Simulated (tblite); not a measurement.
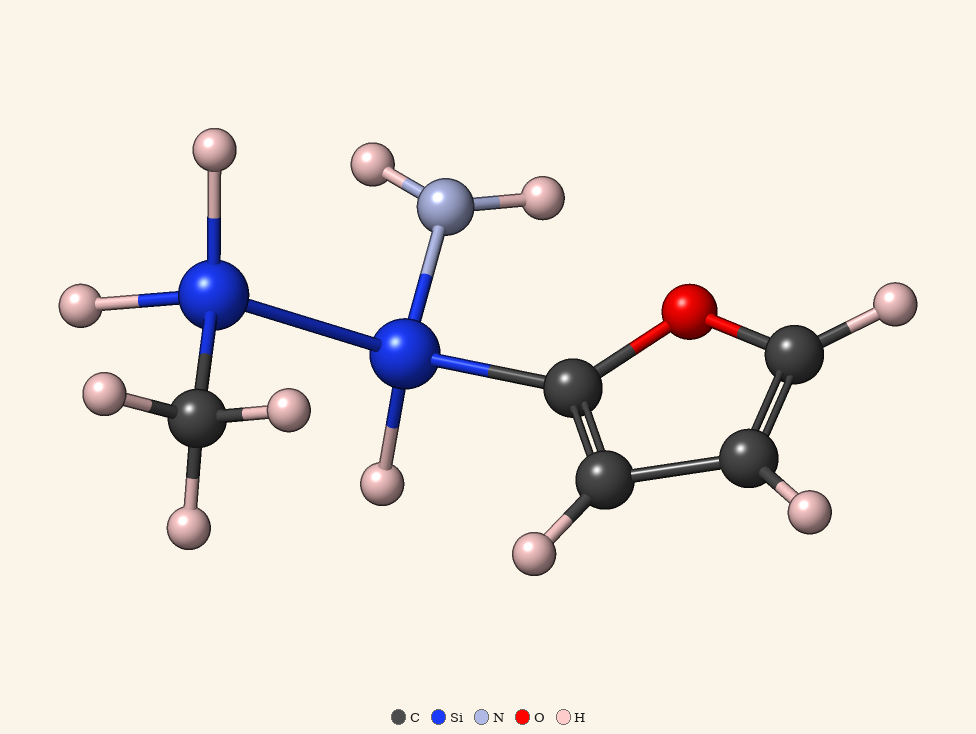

(Drawn from a calculation with tblite.)

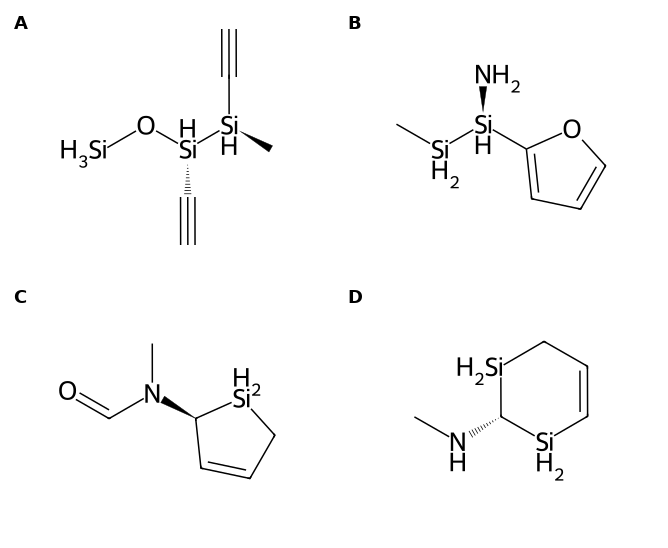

### Which structural formula matches the 3D model?

B, `C[SiH2][Si@@H](N)c1ccco1`.

Cost: 4 timed runs behind this (inputs of 19 to 21 atoms) took 0.99 to 2.2 s of wall time each, on one thread of various Intel Xeon processors. The hosts were shared, so the times are rough.
